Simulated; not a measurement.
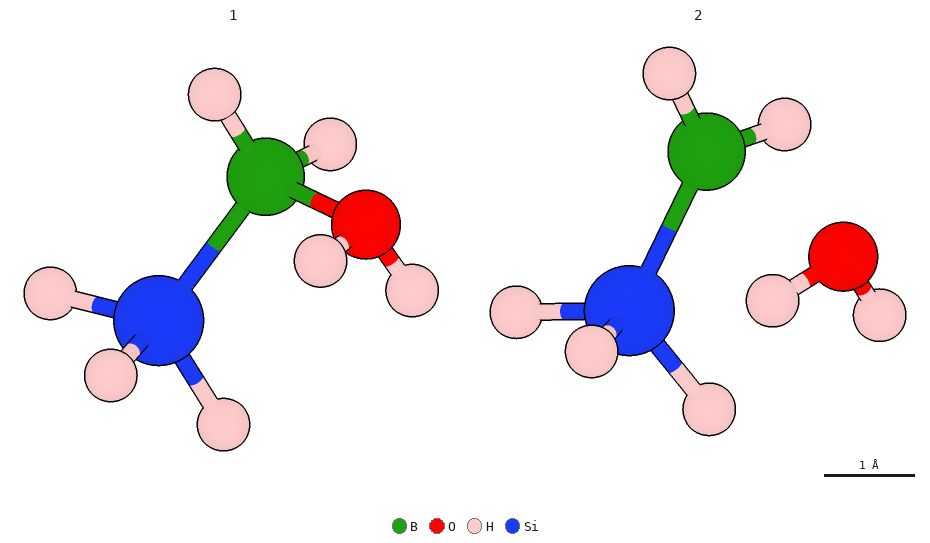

Two geometries of BSiH$_{7}$O, drawn at one scale. One is the start of a relaxation, the other its converged end. Style: ball-and-stick. Shown at a tilt.

The calculation used RKS PBE-D4/def2-SVP. Set-up: no spin polarisation; force threshold 0.03 eV/Å; at most 50 steps.

**Which of the two is the end point?**

Structure 1 is the relaxed one. The run was meant to prepare an end point of a later path (reaction) calculation, from a guessed geometry; whether the relaxed structure still is that end point isn't judged here. The largest move after the best rigid fit is that of the B atom, 0.50 Å. Largest moves by element: B 0.50 Å, H 0.48 Å, O 0.47 Å, Si 0.13 Å. Among the contacts that change: B–O 2.592 → 1.691 Å, B–Si 1.970 → 2.034 Å, H–O 0.992 → 0.981 Å, H–Si 1.511 → 1.519 Å. New bonds form, among them: B–O (2.59 → 1.69 Å). Among the angles between lasting bonds that change: H–B–Si 120.4° → 114.0°, H–B–Si 121.5° → 115.7°, H–B–H 117.7° → 114.2°. Over 7 accepted moves (8 points after the start) the energy falls by 0.599 eV. The largest force component goes from 0.73 to 0.016 eV/Å. The line search rejected the trial step at point 5 of the run, counted from 0. Cost: 11 s on 1 thread of Intel(R) Xeon(R) 6975P-C (Granite Rapids) (shared host), peak memory 0.15 GiB.

Limits of the set-up: the start holds two separate molecules, 2.2 Å apart at their closest, whose relative position is a soft coordinate.
